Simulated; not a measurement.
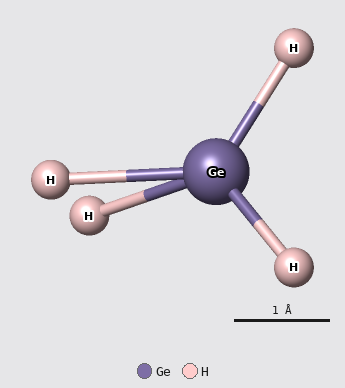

Fig. 1: The starting structure (ball-and-stick view, seen at a tilt). Sticks mark near contacts. Bond lengths as drawn: Ge–H 1.55 to 1.75 Å.

## Geometry relaxation, with input and output: GeH4

- system: GeH4
- method: RKS BHLYP/def2-SVPD

The input holds or restrains some coordinates. It belongs to a series of runs on one base structure; here: pulled along the bonds that form and break, towards end B.

**Input**
```yaml
crystal:
  periodic: [false, false, false]
  atoms:
    - { symbol: Ge, position_ang: [0.0, 0.0, 0.0] }
    - { symbol: H, position_ang: [1.0763, 0.0, 1.3798] }
    - { symbol: H, position_ang: [1.6596, 0.0, 0.5553] }
    - { symbol: H, position_ang: [-0.73, 1.2648, -0.5162] }
    - { symbol: H, position_ang: [-0.73, -1.2648, -0.5162] }
basis:
  gaussian: { orbitals: def2-SVPD }
hamiltonian:
  xc: { name: BHLYP }
relax:
  f_tol: 0.15
  max_steps: 25
  restrain:
    - { distance: [1, 2], at: 0.66, k: 30.0 }
    - { distance: [0, 1], at: 2.75, k: 30.0 }
    - { distance: [0, 2], at: 2.75, k: 30.0 }
output:
  orbitals: {}
```

Hardware: 1 thread of Arm Neoverse V1, 24 GiB of memory available, shared host.

Launched with:
```bash
dft run input.yaml --threads 1 --pin off --max-ram 2048MiB --backend cpu --events-out ev --progress --plain --runs-dir out
```

**Log**
```
The last accepted step is kept in [file] (removed where the run ends without a failure and the disk answers)
Engine: dft, aarch64-unknown-linux-gnu
Functional definition: BHLYP
  parameter a = 0.5
  exchange = (1 - a)*b88_x + a*exact_x
  correlation = lyp_c
724 factors; integrals over basis functions are off by at most 4.0e-4 eV
mean field evaluation 1: about -56571.1556 eV, gradient 9.1e0 eV
mean field evaluation 2: about -56571.2652 eV, gradient 5.9e0 eV
mean field evaluation 4: about -56571.3012 eV, gradient 2.3e-1 eV
mean field evaluation 8: about -56571.3039 eV, gradient 8.2e-4 eV
mean field -56571.30387492 eV, -2078.9570719964 hartree, gradient 3.2e-5 eV, S^2 0.000000; 0 other end points of the search recorded, 0 dependent functions left out
the calculation of the forces begins
reference -56571.30401716 eV, -2078.9570772235 hartree; 18, 18 occupied and 52, 52 virtual orbitals, 724 factors
relax step   1: F+E_penalty+E_count = -56571.30387492 eV  Δ(F+E_penalty+E_count) = +0.000e0 eV  max|allowed force component| = 2.543e0 eV/Å  E_restraint = 31.83804111 eV  max|allowed force component, restraints' pulls added| = 4.581e1 eV/Å  Δτ_max = 0.0000 Å  (26 SCF iters, accepted)
  distance H 1 - H 2 = 1.0100 Å
  distance Ge 0 - H 1 = 1.7499 Å
  distance Ge 0 - H 2 = 1.7500 Å
these checks for a lower state are left out or cut short: starts, cluster_reference, orbital_swaps, neighbouring_geometries, increment
724 factors; integrals over basis functions are off by at most 3.1e-4 eV
mean field evaluation 16: about -56570.4333 eV, gradient 7.0e-1 eV
mean field -56570.44586140 eV, -2078.9255405810 hartree, gradient 5.8e-5 eV, S^2 0.000000; 0 other end points of the search recorded, 0 dependent functions left out
the calculation of the forces begins
reference -56570.44600327 eV, -2078.9255457945 hartree; 18, 18 occupied and 52, 52 virtual orbitals, 724 factors
relax step   2: F+E_penalty+E_count = -56570.44586140 eV  Δ(F+E_penalty+E_count) = +8.580e-1 eV  max|allowed force component| = 2.496e0 eV/Å  E_restraint = 17.28045255 eV  max|allowed force component, restraints' pulls added| = 3.186e1 eV/Å  Δτ_max = 0.1929 Å  (32 SCF iters, accepted)
  distance H 1 - H 2 = 0.9864 Å
  distance Ge 0 - H 1 = 2.0270 Å
  distance Ge 0 - H 2 = 2.0270 Å
these checks for a lower state are left out or cut short: starts, cluster_reference, orbital_swaps, neighbouring_geometries, increment
724 factors; integrals over basis functions are off by at most 1.7e-4 eV
mean field evaluation 32: about -56570.6872 eV, gradient 4.4e-5 eV
mean field -56570.68717171 eV, -2078.9344085715 hartree, gradient 4.4e-5 eV, S^2 0.000000; 0 other end points of the search recorded, 0 dependent functions left out
the calculation of the forces begins
reference -56570.68732617 eV, -2078.9344142475 hartree; 18, 18 occupied and 52, 52 virtual orbitals, 724 factors
relax step   3: F+E_penalty+E_count = -56570.68717171 eV  Δ(F+E_penalty+E_count) = -2.413e-1 eV  max|allowed force component| = 2.906e0 eV/Å  E_restraint = 6.94633170 eV  max|allowed force component, restraints' pulls added| = 1.967e1 eV/Å  Δτ_max = 0.2000 Å  (48 SCF iters, accepted)
  distance H 1 - H 2 = 0.7250 Å
  distance Ge 0 - H 1 = 2.2687 Å
  distance Ge 0 - H 2 = 2.2733 Å
these checks for a lower state are left out or cut short: starts, cluster_reference, orbital_swaps, neighbouring_geometries, increment
724 factors; integrals over basis functions are off by at most 1.0e-4 eV
mean field -56571.25682908 eV, -2078.9553430937 hartree, gradient 5.9e-6 eV, S^2 0.000000; 0 other end points of the search recorded, 0 dependent functions left out
the calculation of the forces begins
reference -56571.25698122 eV, -2078.9553486846 hartree; 18, 18 occupied and 52, 52 virtual orbitals, 724 factors
relax step   4: F+E_penalty+E_count = -56571.25682908 eV  Δ(F+E_penalty+E_count) = -5.697e-1 eV  max|allowed force component| = 4.119e0 eV/Å  E_restraint = 0.87291971 eV  max|allowed force component, restraints' pulls added| = 7.603e0 eV/Å  Δτ_max = 0.1935 Å  (38 SCF iters, accepted)
  distance H 1 - H 2 = 0.6631 Å
  distance Ge 0 - H 1 = 2.5911 Å
  distance Ge 0 - H 2 = 2.5685 Å
these checks for a lower state are left out or cut short: starts, cluster_reference, orbital_swaps, neighbouring_geometries, increment
724 factors; integrals over basis functions are off by at most 1.6e-4 eV
mean field -56572.34853627 eV, -2078.9954625930 hartree, gradient 8.4e-6 eV, S^2 0.000000; 0 other end points of the search recorded, 0 dependent functions left out
the calculation of the forces begins
reference -56572.34868292 eV, -2078.9954679823 hartree; 18, 18 occupied and 52, 52 virtual orbitals, 724 factors
relax step   5: F+E_penalty+E_count = -56572.34853627 eV  Δ(F+E_penalty+E_count) = -1.092e0 eV  max|allowed force component| = 2.225e0 eV/Å  E_restraint = 0.06191402 eV  max|allowed force component, restraints' pulls added| = 1.918e0 eV/Å  Δτ_max = 0.1942 Å  (36 SCF iters, accepted)
  distance H 1 - H 2 = 0.7190 Å
  distance Ge 0 - H 1 = 2.7469 Å
  distance Ge 0 - H 2 = 2.7247 Å
these checks for a lower state are left out or cut short: starts, cluster_reference, orbital_swaps, neighbouring_geometries, increment
724 factors; integrals over basis functions are off by at most 1.8e-4 eV
mean field -56572.80721577 eV, -2079.0123187534 hartree, gradient 2.3e-5 eV, S^2 0.000000; 0 other end points of the search recorded, 0 dependent functions left out
the calculation of the forces begins
reference -56572.80735877 eV, -2079.0123240088 hartree; 18, 18 occupied and 52, 52 virtual orbitals, 724 factors
relax step   6: F+E_penalty+E_count = -56572.80721577 eV  Δ(F+E_penalty+E_count) = -4.587e-1 eV  max|allowed force component| = 2.724e0 eV/Å  E_restraint = 0.02869673 eV  max|allowed force component, restraints' pulls added| = 2.963e0 eV/Å  Δτ_max = 0.1997 Å  (30 SCF iters, accepted)
  distance H 1 - H 2 = 0.6746 Å
  distance Ge 0 - H 1 = 2.7826 Å
  distance Ge 0 - H 2 = 2.7753 Å
these checks for a lower state are left out or cut short: starts, cluster_reference, orbital_swaps, neighbouring_geometries, increment
724 factors; integrals over basis functions are off by at most 2.1e-4 eV
mean field evaluation 64: about -56573.1795 eV, gradient 1.4e-2 eV
mean field -56573.17954844 eV, -2079.0260017268 hartree, gradient 2.7e-5 eV, S^2 0.000000; 0 other end points of the search recorded, 0 dependent functions left out
the calculation of the forces begins
reference -56573.17968790 eV, -2079.0260068520 hartree; 18, 18 occupied and 52, 52 virtual orbitals, 724 factors
relax step   7: F+E_penalty+E_count = -56573.17954844 eV  Δ(F+E_penalty+E_count) = -3.723e-1 eV  max|allowed force component| = 8.379e-1 eV/Å  E_restraint = 0.25081214 eV  max|allowed force component, restraints' pulls added| = 3.885e0 eV/Å  Δτ_max = 0.1906 Å  (29 SCF iters, accepted)
  distance H 1 - H 2 = 0.7296 Å
  distance Ge 0 - H 1 = 2.8305 Å
  distance Ge 0 - H 2 = 2.8235 Å
these checks for a lower state are left out or cut short: starts, cluster_reference, orbital_swaps, neighbouring_geometries, increment
724 factors; integrals over basis functions are off by at most 2.1e-4 eV
mean field -56573.25040987 eV, -2079.0286058362 hartree, gradient 1.4e-5 eV, S^2 0.000000; 0 other end points of the search recorded, 0 dependent functions left out
the calculation of the forces begins
reference -56573.25054794 eV, -2079.0286109103 hartree; 18, 18 occupied and 52, 52 virtual orbitals, 724 factors
relax step   8: F+E_penalty+E_count = -56573.25040987 eV  Δ(F+E_penalty+E_count) = -7.086e-2 eV  max|allowed force component| = 1.360e0 eV/Å  E_restraint = 0.05359871 eV  max|allowed force component, restraints' pulls added| = 8.463e-1 eV/Å  Δτ_max = 0.2000 Å  (28 SCF iters, accepted)
  distance H 1 - H 2 = 0.7170 Å
  distance Ge 0 - H 1 = 2.7664 Å
  distance Ge 0 - H 2 = 2.7571 Å
these checks for a lower state are left out or cut short: starts, cluster_reference, orbital_swaps, neighbouring_geometries, increment
724 factors; integrals over basis functions are off by at most 2.1e-4 eV
mean field -56573.25595331 eV, -2079.0288095538 hartree, gradient 1.1e-5 eV, S^2 0.000000; 0 other end points of the search recorded, 0 dependent functions left out
the calculation of the forces begins
reference -56573.25609133 eV, -2079.0288146261 hartree; 18, 18 occupied and 52, 52 virtual orbitals, 724 factors
relax step   9: F+E_penalty+E_count = -56573.25595331 eV  Δ(F+E_penalty+E_count) = -5.543e-3 eV  max|allowed force component| = 1.404e0 eV/Å  E_restraint = 0.04769764 eV  max|allowed force component, restraints' pulls added| = 1.843e-2 eV/Å  Δτ_max = 0.0526 Å  (29 SCF iters, accepted)
  distance H 1 - H 2 = 0.7162 Å
  distance Ge 0 - H 1 = 2.7474 Å
  distance Ge 0 - H 2 = 2.7469 Å
724 factors; integrals over basis functions are off by at most 2.1e-4 eV
mean field evaluation 96: about -56573.2560 eV, gradient 1.9e-4 eV
```

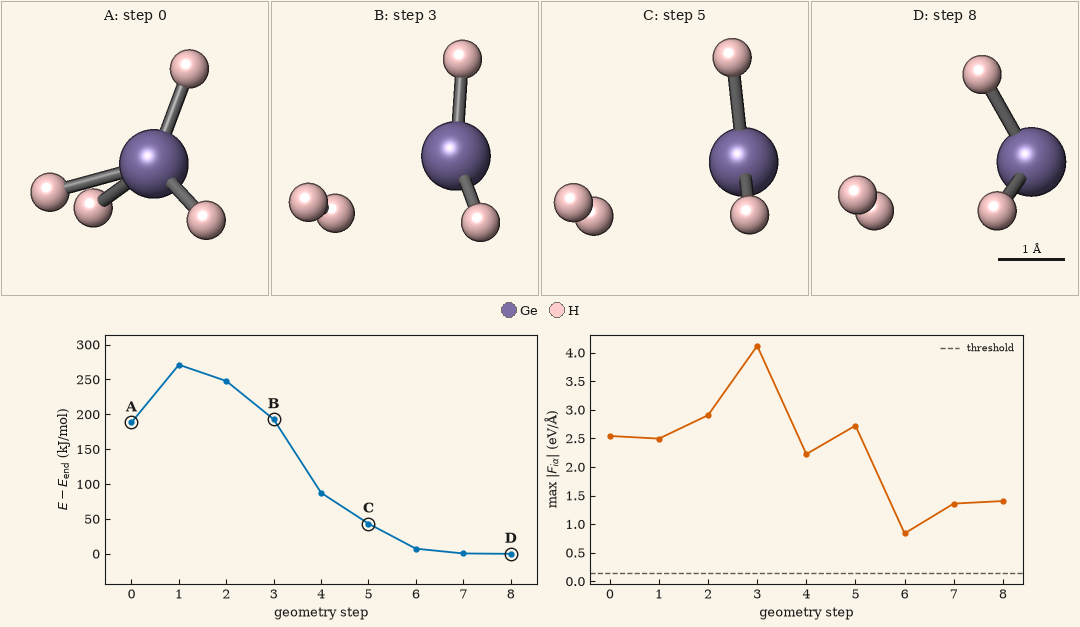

Fig. 2: Frames of the restrained relaxation (ball-and-stick view, seen at a tilt) above the curves, on which the letters mark them (the first geometry is step 0 here and step 1 in the log).

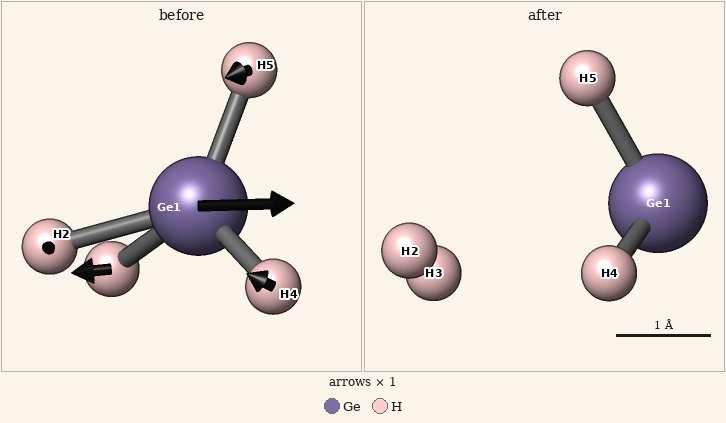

Fig. 3: Before (left) and after (right) the restrained relaxation, at one scale (ball-and-stick view, seen at a tilt). The black arrows give the displacements, at true length. Over 8 geometry steps the energy falls by 188.3 kJ/mol. Largest force component: 2.5 eV/Å at the start, 1.4 eV/Å at the end. Ge1 moves most after the best rigid fit: 1.05 Å. By element the largest moves are Ge 1.05 Å, H 0.44 Å. Among the contacts that change: Ge1–H2 1.750 → 2.747 Å, H2–H3 1.010 → 0.716 Å, Ge1–H4 1.549 → 1.585 Å. New bonds form: H2–H3 (1.01 → 0.72 Å). Bonds break: Ge1–H2 (1.75 → 2.75 Å), Ge1–H3 (1.75 → 2.75 Å). Among the angles that change: H4–Ge1–H5 109.5° → 92.0°. (Atoms are counted from 1 in the order of the input.)

```
mean field -56573.25595331 eV, -2079.0288095538 hartree, gradient 1.1e-5 eV, S^2 0.000000; 1 other end points of the search recorded, 0 dependent functions left out
the calculation of the forces begins
reference -56573.25609133 eV, -2079.0288146261 hartree; 18, 18 occupied and 52, 52 virtual orbitals, 724 factors
Total energy: -56573.25609133 eV, -2079.0288146261 hartree
Atom 0 at    -0.101777     0.000000    -1.041568 Å, force     0.102877    -0.000000     0.117065 eV/Å
Atom 1 at     1.203362     0.000002     1.376081 Å, force    -1.404153    -0.000000     0.918625 eV/Å
Atom 2 at     1.783583    -0.000002     0.956138 Å, force     1.307920     0.000000    -1.048758 eV/Å
Atom 3 at    -0.804634     1.139539    -0.193975 Å, force    -0.003322    -0.012265     0.006534 eV/Å
Atom 4 at    -0.804633    -1.139540    -0.193976 Å, force    -0.003322     0.012265     0.006534 eV/Å
Dipole moment:     0.049463    -0.000000     0.030819 e Å
```

**Trajectory as extended XYZ (Å, eV, eV/Å), 9 frames, from step=1 to step=9**
```
5
Properties=species:S:1:pos:R:3:forces:R:3 step=1 energy=-56571.30387
Ge    0.0000    0.0000    0.0000    1.0918   0.0000   0.7718
H     1.0763    0.0000    1.3798   -2.5425   0.0000   0.4183
H     1.6596    0.0000    0.5553   -0.4533   0.0000  -2.5368
H    -0.7300    1.2648   -0.5162    0.9520  -0.1178   0.6733
H    -0.7300   -1.2648   -0.5162    0.9520   0.1178   0.6733
5
Properties=species:S:1:pos:R:3:forces:R:3 step=2 energy=-56570.44586
Ge   -0.1575    0.0000   -0.1114    2.4963   0.0000   1.7639
H     1.1628    0.0000    1.4266   -1.2412   0.0000  -1.3812
H     1.7325    0.0000    0.6213   -1.7168   0.0000  -0.7104
H    -0.7309    1.2722   -0.5169    0.2309   1.3230   0.1639
H    -0.7309   -1.2722   -0.5169    0.2309  -1.3230   0.1639
5
Properties=species:S:1:pos:R:3:forces:R:3 step=3 energy=-56570.68717
Ge   -0.2348    0.0000   -0.2510    2.9063   0.0000  -1.7094
H     1.3296    0.0000    1.3920    0.8348   0.0000   1.8148
H     1.7718    0.0000    0.8174    1.2344   0.0000   0.4555
H    -0.7953    1.3391   -0.5278   -2.4877   1.0177  -0.2804
H    -0.7953   -1.3391   -0.5278   -2.4877  -1.0177  -0.2804
5
Properties=species:S:1:pos:R:3:forces:R:3 step=4 energy=-56571.25683
Ge   -0.3046    0.0000   -0.4315    4.1194   0.0000  -1.2019
H     1.4599    0.0000    1.4660   -2.1387   0.0000   3.9588
H     1.8659    0.0000    0.9417    2.8020   0.0000  -3.0156
H    -0.8726    1.3633   -0.5368   -2.3914   0.8321   0.1293
H    -0.8726   -1.3633   -0.5368   -2.3914  -0.8321   0.1293
5
Properties=species:S:1:pos:R:3:forces:R:3 step=5 energy=-56572.34854
Ge   -0.2329    0.0000   -0.6120    2.2255   0.0000  -1.3976
H     1.4839    0.0000    1.5324   -0.7742   0.0000   1.3379
H     1.9651    0.0000    0.9983    0.8984   0.0000  -0.9236
H    -0.9701    1.3966   -0.5080   -1.1748  -0.6194   0.4916
H    -0.9701   -1.3966   -0.5080   -1.1748   0.6194   0.4916
5
Properties=species:S:1:pos:R:3:forces:R:3 step=6 energy=-56572.80722
Ge   -0.0987    0.0000   -0.7599   -0.1596   0.0000  -0.5226
H     1.4967    0.0000    1.5199   -2.7243   0.0000   2.7231
H     1.9935    0.0000    1.0636    2.7194   0.0000  -2.5096
H    -1.0578    1.3139   -0.4605    0.0822  -1.0371   0.1546
H    -1.0578   -1.3139   -0.4605    0.0822   1.0371   0.1546
5
Properties=species:S:1:pos:R:3:forces:R:3 step=7 energy=-56573.17955
Ge   -0.0573    0.0000   -0.9459   -0.6511   0.0000   0.2596
H     1.3837    0.0000    1.4903   -0.8379   0.0000   0.6821
H     1.9541    0.0000    1.0355    0.7241   0.0000  -0.6816
H    -1.0023    1.1916   -0.3386    0.3825  -0.5553  -0.1301
H    -1.0023   -1.1916   -0.3386    0.3825   0.5553  -0.1301
5
Properties=species:S:1:pos:R:3:forces:R:3 step=8 energy=-56573.25041
Ge   -0.0805    0.0000   -1.0300   -0.1084   0.0000   0.2601
H     1.2417    0.0000    1.4000   -1.3598   0.0000   0.9289
H     1.8163    0.0000    0.9709    1.2461   0.0000  -1.0404
H    -0.8508    1.1390   -0.2191    0.1111  -0.0940  -0.0743
H    -0.8508   -1.1390   -0.2191    0.1111   0.0940  -0.0743
5
Properties=species:S:1:pos:R:3:forces:R:3 step=9 energy=-56573.25595
Ge   -0.1018    0.0000   -1.0416    0.1029   0.0000   0.1171
H     1.2034    0.0000    1.3761   -1.4042   0.0000   0.9186
H     1.7836    0.0000    0.9561    1.3079   0.0000  -1.0488
H    -0.8046    1.1395   -0.1940   -0.0033  -0.0123   0.0065
H    -0.8046   -1.1395   -0.1940   -0.0033   0.0123   0.0065
```

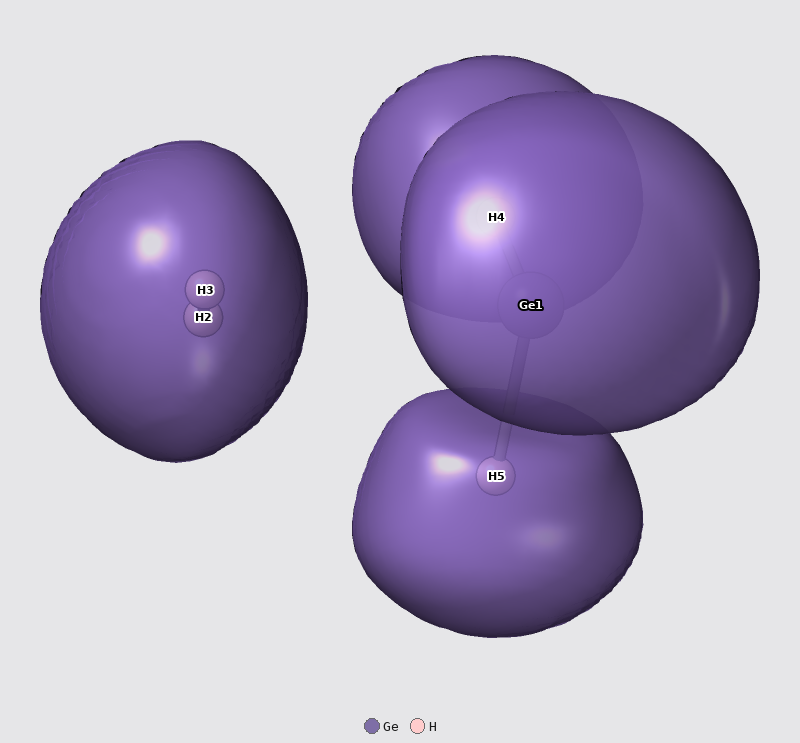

Fig. 4: Isosurface of the electron localisation function at 0.75 (purple), seen at a tilt. Core shells and regions of very low density are left out. Values along the shortest contacts: Ge1···H3 (2.75 Å): the ELF is only about 0.05 between them (a non-bonded, intermolecular contact). H–H (0.72 Å): the ELF peaks at about 1 between the atoms (a covalent bond by its length).

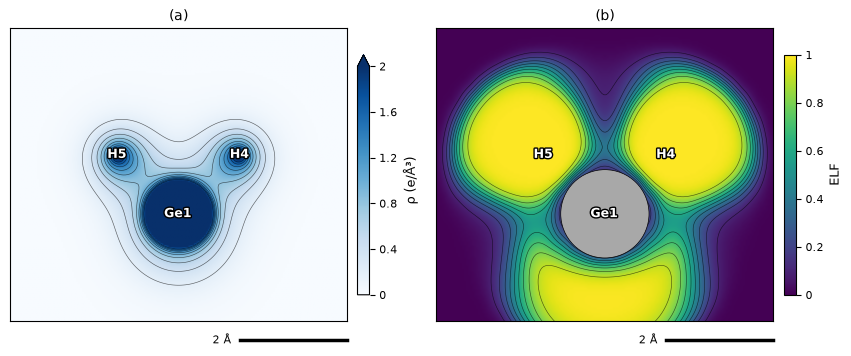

Fig. 5: (a) total electron density; (b) ELF on the plane of atoms H4, Ge1 and H5. Grey discs, where drawn, cover atomic cores. The section cuts through Ge and H sites. Ge–H (1.58 Å): ρ is about 0.93 e/Å³ halfway, with its minimum of 0.82 e/Å³ about 0.9 Å from Ge; the ELF climbs to about 1 towards the hydrogen, as it does in any bond to H.

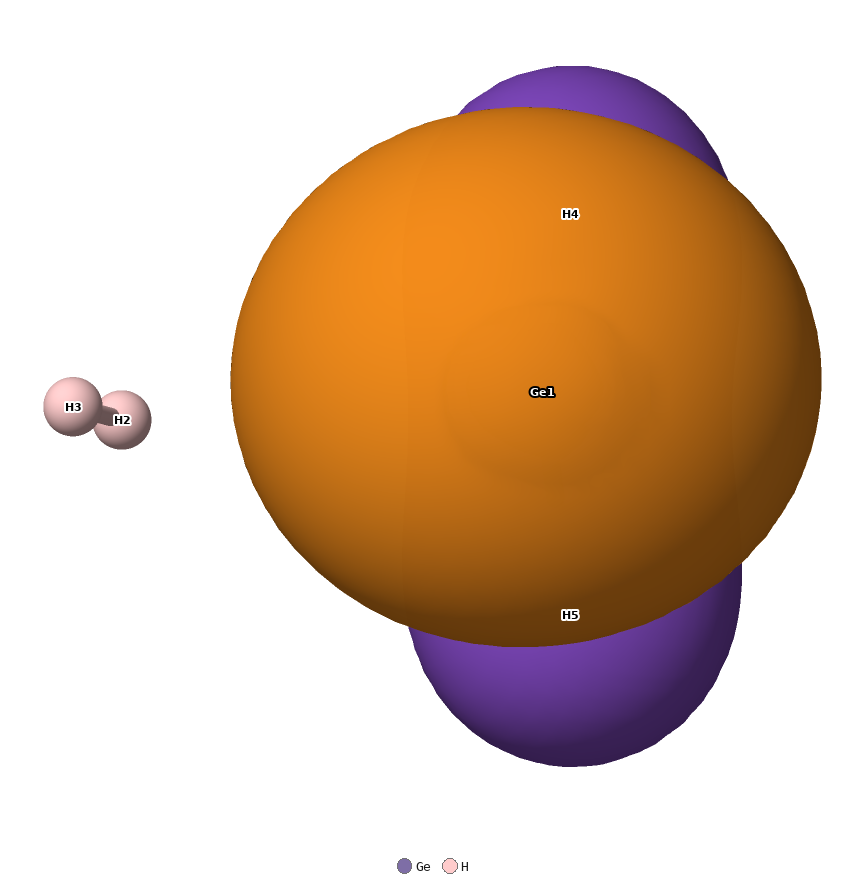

Fig. 6: One frontier orbital at ±0.1 Å⁻³ᐟ² (orange and purple are the two phases), seen face on. The HOMO, at −7.71 eV. It lies mainly on Ge1 (75 %), H4 (10 %) and H5 (10 %).

**Results in brief**

```tsv
quantity	value
outcome	converged under the restraints of the input
total energy	−56573.2561 eV
mean-field energy	−56573.2561 eV
largest force (length of the vector) at the end, held atoms and coordinates included	1.678 eV/Å
wall time	18 s
peak memory	0.12 GiB
```
